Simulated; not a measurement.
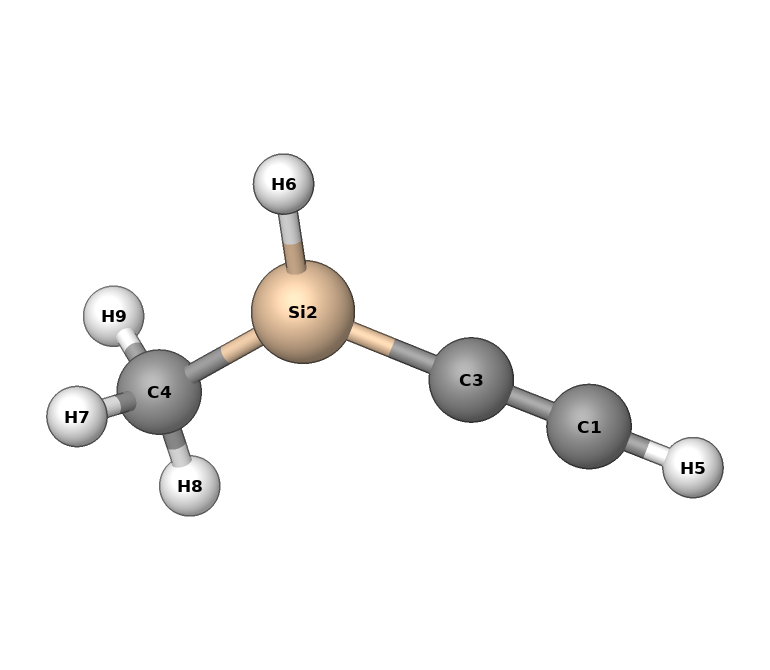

The atoms are numbered. State: charge +1, singlet. Computed geometry: PBE-D4/def2-SVP optimisation. No frequency run is at hand to confirm it as a minimum.

List the bonds and their lengths.

```
  bond  length (Å)
 C1–C3       1.235
 C1–H5       1.090
Si2–C3       1.771
Si2–C4       1.830
Si2–H6       1.490
 C4–H7       1.114
 C4–H8       1.107
 C4–H9       1.114
```

Cost: the calculation behind this (9 atoms in its input) took 26 s of wall time on 2 threads of Arm Neoverse V2. The host was shared with other jobs. The program was a development build.
